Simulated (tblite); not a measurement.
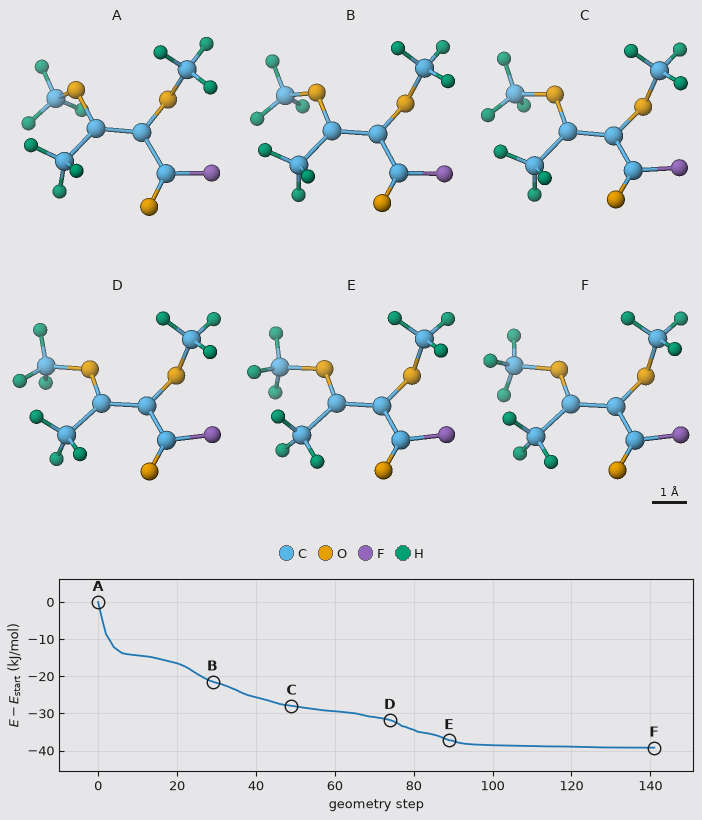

Frames of a relaxation of C6H9FO3, marked on the history of the run. The picture is a ball-and-stick view, seen at a tilt.

Method: tblite, GFN2-xTB geometry optimisation, gas phase. 

**Describe the path.**

Over 141 geometry steps the energy falls by 39.2 kJ/mol. The largest move after the best rigid fit is that of an H atom, 1.47 Å. By element the largest moves are H 1.47 Å, O 0.80 Å, F 0.73 Å, C 0.52 Å. Near-neighbour distances that change, for instance: C–C 1.497 → 1.446 Å, C–O 1.375 → 1.341 Å, C–O 1.434 → 1.410 Å, C–H 1.111 → 1.090 Å. Bond angles that change, for instance: C–O–C 111.2° → 120.3°, C–C–F 116.0° → 111.0°, C–O–C 109.9° → 114.9°. Groups turn about C–O by about 75°, C–C by about 45°. From step 0 to 29: O and H atoms move most (0.42 Å), energy −21.4 kJ/mol. From step 29 to 49: the F atom moves most (0.40 Å), energy −6.50 kJ/mol. From step 49 to 74: H atoms move most (0.37 Å), energy −3.85 kJ/mol. From step 74 to 89: an H atom moves most (0.40 Å), energy −5.44 kJ/mol. From step 89 to 141: an H atom moves most (0.35 Å), energy −2.00 kJ/mol.

```csv
step,"E − E(0), kJ/mol"
0,0.00
1,-4.54
2,-8.62
3,-10.35
4,-12.16
5,-12.95
6,-13.71
7,-13.97
8,-14.12
9,-14.24
10,-14.36
17,-15.69
24,-18.61
31,-22.00
38,-25.08
44,-26.78
51,-28.26
58,-29.25
65,-29.94
72,-31.30
79,-34.07
86,-35.98
93,-38.16
100,-38.56
107,-38.73
113,-38.86
120,-38.93
127,-39.12
134,-39.18
141,-39.21
```

Time and hardware: the GFN2-xTB geometry optimisation behind this (19 atoms in its input) needed 1.6 s (wall time) on one thread of Arm Neoverse N1, with a peak memory of 0.18 GiB. The host was shared with other jobs.
